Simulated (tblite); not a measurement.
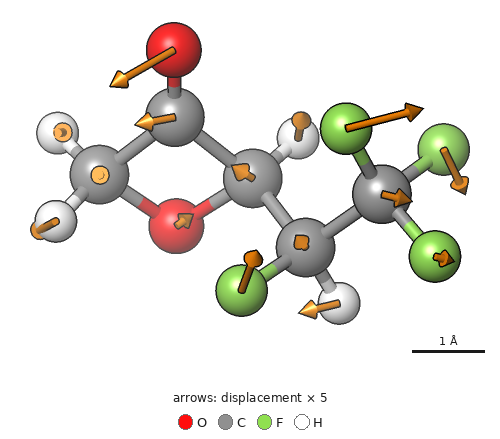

A relaxation of C$_{5}$H$_{4}$F$_{4}$O$_{2}$. The starting structure is drawn; orange arrows show the displacements, 5 times their true length. The two geometries are superimposed by the best rigid fit.

Style: ball-and-stick. Shown at a tilt.

Method: GFN2-xTB geometry optimisation, gas phase in tblite. 

Q: Describe the change and its energy.

A: The largest moves after the best rigid fit, 0.24 Å, are those of O and F atoms. Largest moves by element: F 0.24 Å, O 0.24 Å, H 0.19 Å, C 0.13 Å. Among the contacts that change: C–O 1.461 → 1.427 Å, C–F 1.358 → 1.333 Å, C–C 1.512 → 1.536 Å, C–C 1.533 → 1.509 Å. Among the angles between lasting bonds that change: C–C–H 114.9° → 109.5°, H–C–H 113.3° → 109.9°, F–C–C 111.3° → 108.3°. Over 70 geometry steps the energy falls by 12.5 kJ/mol. The run took 0.36 s on 1 thread of Arm Neoverse V2, on a shared host.
